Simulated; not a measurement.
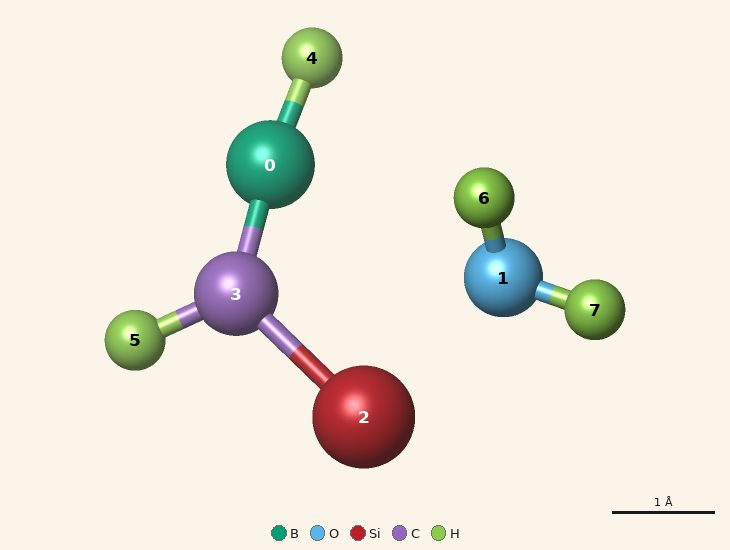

The picture shows the input geometry. Atoms are numbered from 0, in the order of the input.

Input:

```yaml
crystal:
  periodic: [false, false, false]
  atoms:
    - {symbol: B, position_ang: [-1.024593, 1.129844, -0.202965]}
    - {symbol: O, position_ang: [0.877929, -1.105744, -0.634501]}
    - {symbol: Si, position_ang: [0.238569, -0.929859, 1.274073]}
    - {symbol: C, position_ang: [-0.520539, 0.709840, 1.037476]}
    - {symbol: H, position_ang: [-1.410148, 1.375910, -1.306907]}
    - {symbol: H, position_ang: [-0.780612, 1.195742, 1.999771]}
    - {symbol: H, position_ang: [1.346471, -0.395235, -1.127453]}
    - {symbol: H, position_ang: [1.257332, -1.968962, -0.914246]}
basis:
  gaussian: {orbitals: def2-TZVP}
total_charge: 1
hamiltonian: {xc: pbe0, dispersion: d4}
relax: {f_tol: 0.005, max_steps: 200}
```

Command:

```sh
dft run in.yaml --threads 2 --pin off --events-out ev --progress --plain --max-ram 4352MiB
```

Output (its end):

```
944 factors; their error is unknown
mean field -11687.79420743 eV, -429.5185148515 hartree, gradient 1.5e-5 eV, S^2 0.000000; 1 other end points of the search recorded, 0 dependent functions left out
the calculation of the forces begins
reference -11687.79423775 eV, -429.5185159658 hartree; 18, 18 occupied and 136, 136 virtual orbitals, 944 factors
Total energy: -11687.91756850 eV, -429.5230482873 hartree
Atom 0 at    -1.026076     1.130907    -0.202027 Å, force    -0.002043     0.002339     0.000340 eV/Å
Atom 1 at     0.884525    -1.107973    -0.615910 Å, force    -0.000497    -0.004394     0.002034 eV/Å
Atom 2 at     0.226933    -0.925807     1.235765 Å, force     0.001358     0.001966    -0.004040 eV/Å
Atom 3 at    -0.504104     0.700387     1.007641 Å, force     0.000113    -0.002065     0.004693 eV/Å
Atom 4 at    -1.424772     1.398907    -1.273388 Å, force     0.000804    -0.000641     0.000020 eV/Å
Atom 5 at    -0.760531     1.170321     1.959761 Å, force    -0.001161     0.002114    -0.001704 eV/Å
Atom 6 at     1.317255    -0.397301    -1.112545 Å, force     0.000900     0.001533     0.000487 eV/Å
Atom 7 at     1.271180    -1.957905    -0.874050 Å, force     0.000526    -0.000852    -0.001830 eV/Å
Dipole moment:     0.255636    -0.021692    -0.607709 e Å
```

Run time: the PBE0-D4/def2-TZVP run behind this (8 atoms in its input) needed 30 s of wall time on 2 threads of Arm Neoverse V2. The host was shared, so the time is rough. The program was a development build.
